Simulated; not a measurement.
# HfBBr2: one candidate of a structure search

Where does this trial cell of HfBBr2 go when cell and atoms are let free?

Program: an electronic-structure code. Level of theory: DFT PBE, scalar-relativistic, plane waves, PAW. These are calculated values, not measurements.

2 further runs of the same task are left out: 1 that didn't finish, 1 set aside as unsound or not needed.

### Step 1. The starting structure

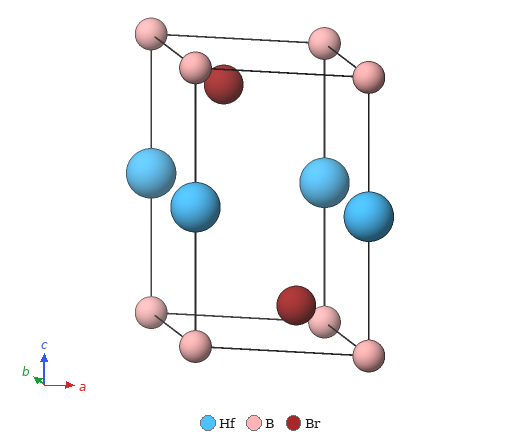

The starting structure, seen slightly off an axis (hafnium blue, boron pink, bromine red). Atoms on the faces are drawn again on the opposite ones.

Coordinates:

```xyz
4
Lattice="4.8197 0.0000 0.0000 -2.4099 4.1740 0.0000 0.0000 0.0000 7.5990" Properties=species:S:1:pos:R:3 pbc="T T T"
Hf    0.0000    0.0000    3.7995
B     0.0000    0.0000    0.0000
Br    0.0000    2.7827    6.6157
Br    2.4099    1.3913    0.9833
```

A structure generator made this guess: close-packed anion layers stacked AB|A, with sites between them filled layer by layer (P-3m1, No. 164). Its size is a rough estimate.

### Step 2. Probe: one point on a coarse mesh

File input.yaml:

```yaml
crystal:
  lattice:
    - [4.81970129, 0.0, 0.0]
    - [-2.40985064, 4.17398376, 0.0]
    - [0.0, 0.0, 7.59900693]
  atoms:
    - { symbol: Hf, position: [0.0, 0.0, 0.5] }
    - { symbol: B, position: [0.0, 0.0, 0.0] }
    - { symbol: Br, position: [0.33333333, 0.66666667, 0.87059827] }
    - { symbol: Br, position: [0.66666667, 0.33333333, 0.12940173] }
basis:
  ecutwfc: 420
kpoints:
  mp_grid: { grid: [6, 6, 2] }
hamiltonian:
  xc: pbe
scf:
  occupations: { method: gaussian, width: 0.1 }
  lower_state_search: "off"
output:
  forces: true
  stress: true
  eigenvalues: true
```

Launch:

```bash
dft run input.yaml --threads 1 --pin off --max-ram 2048MiB --backend cpu --events-out ev --progress --plain --runs-dir out
```

The program printed (excerpt; [...] marks lines left out):

```text
Warning: RAYON_NUM_THREADS=1 ignored (pool sized by the plan → 1); use --threads N
[...]
Pseudopotentials: kind: paw
Pseudopotential: Hf, paw, valence charge 26, recommended cutoff 420 eV (normal), Hf.paw
Pseudopotential: B, paw, valence charge 3, recommended cutoff 420 eV (normal), B.paw
Pseudopotential: Br, paw, valence charge 7, recommended cutoff 420 eV (normal), Br.paw
Functional definition: PBE
[...]
Crystal: 4 atoms, lattice volume = 152.872 Å³
Basis set: ecut = 420 eV, 2941 PW (Γ), exchange–correlation on 72×72×108 points (8 copies of the dense FFT grid, shifted against one another)
Bands: 26, of which v1, the nominal top of the filled ones, is band 22 counted from 1 (21 counted from 0)
Symmetry: 12 space group operations
[...]
SCF converged after 9 iterations
Free energy (F): -21435.801629 eV
[...]
E sigma→0 (E₀):  -21435.782080 eV
Entropy (-TS):   -0.039099 eV (-9.775 meV/atom)
Fermi energy:    3.453652 eV
[...]
--- Forces (eV/Å), atoms counted from 1 ---
  atom   1  Hf     0.00000000     0.00000000     0.00000000
  atom   2  B     -0.00000000    -0.00000000     0.00000000
  atom   3  Br     0.00000000     0.00000000    -1.05078677
  atom   4  Br    -0.00000000    -0.00000000     1.05078677
[...]
--- Stress (GPa, compression-positive) ---
       -4.963456      -0.000000       0.000000
       -0.000000      -4.963456       0.000000
        0.000000       0.000000      -6.505792
  P = ⅓ Tr σ = -5.4776 GPa (-54.776 kbar)
--- Band table (eV; the first three rows and the last of 14) ---
[... band rows left out ...]
[...]
```

Wall time 2.9 s (1 thread of Intel Xeon 6975P-C (Granite Rapids), shared host); peak memory 0.47 GiB.

The probe gives pressure -5.5 GPa, largest force 1.05 eV/Å, gap on this mesh none (metal). A guess like this is first relaxed loosely on the coarse mesh.

[end of part 1 of 4]
